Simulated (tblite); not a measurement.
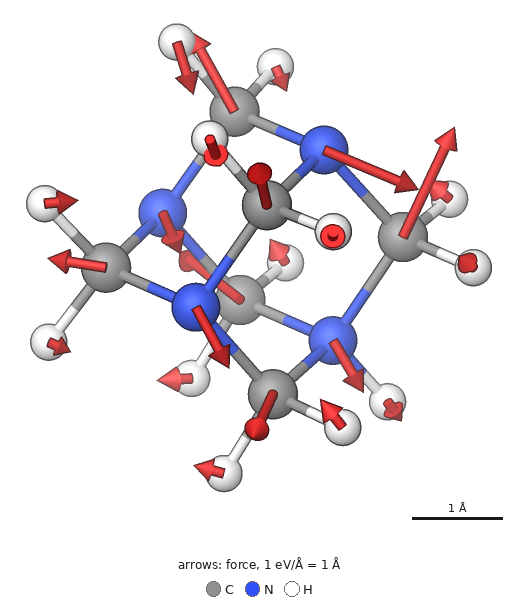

Starting geometry of C₆H₁₃N₄ (charge +1) with the computed forces as red arrows. A ball-and-stick model, seen from a free direction.

Level of theory: GFN2-xTB geometry optimisation, gas phase in tblite 0.8.0. 

What follows when this structure is relaxed?

It isn't relaxed: the largest force vector, on a C atom, is 1.40 eV/Å. The final displacements follow the starting forces only in part (cosine between the two patterns 0.61). Over 19 geometry steps the energy falls by 5.55 kcal/mol. The atom that moves furthest after the best rigid fit is an H atom (0.076 Å). By element the largest moves are H 0.076 Å, C 0.046 Å, N 0.033 Å. Near-neighbour distances that change, for instance: C–N 1.468 → 1.525 Å, C–N 1.456 → 1.419 Å, C–H 1.111 → 1.090 Å, C–N 1.443 → 1.460 Å. Bond angles that change, for instance: H–C–H 104.3° → 108.8°, H–C–H 105.4° → 109.6°, H–C–H 104.6° → 108.8°. The run took 0.16 s on 1 thread of Arm Neoverse V1, with other jobs on the host.
